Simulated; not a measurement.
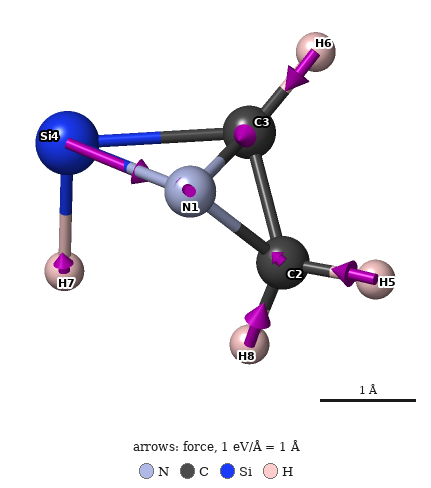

Starting geometry of C₂H₄NSi (charge −1) with the computed forces as purple arrows. The picture is a ball-and-stick view, seen at a tilt.



Method: RKS PBE0-D4/def2-TZVPD. (force threshold 0.005 eV/Å; at most 200 steps)

**What follows when this structure is relaxed?**

It isn't relaxed: the largest force vector, on Si4, is 1.06 eV/Å. The atoms end up moving mostly along the starting forces (cosine between the two patterns 0.88). After 6 geometry steps the energy has fallen by 4.89 kJ/mol. Largest force component: 0.96 eV/Å at the start, 0.0019 eV/Å at the end. The largest move after the best rigid fit is that of Si4, 0.042 Å. Largest moves by element: Si 0.042 Å, H 0.028 Å, N 0.022 Å, C 0.012 Å. Among the contacts that change: N1–Si4 1.914 → 1.858 Å, C3–Si4 1.918 → 1.883 Å, Si4–H7 1.578 → 1.561 Å, C2–H8 1.112 → 1.095 Å. Cost: 31 s on 2 threads of Arm Neoverse V2, with other jobs on the host.
